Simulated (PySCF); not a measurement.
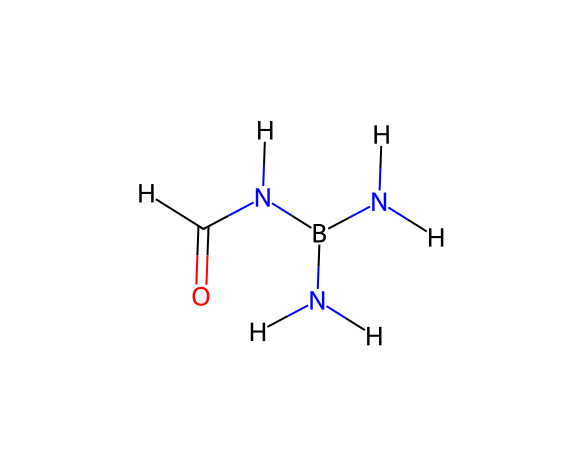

Figure made from data computed with PySCF.

A structural formula.

**Transcribe the drawing into SMILES.**

NB(N)NC=O

**What is the molecular formula?**

CH6BN3O.

**An optimisation with PBE0-D3(BJ)/def2-SVP gave a structure of which point group?**

Cs. Other conformers may differ.

Time and hardware: the PBE0-D3(BJ)/def2-SVP geometry optimisation behind this (12 atoms in its input) took 40 s of wall time on one thread (processor not recorded).
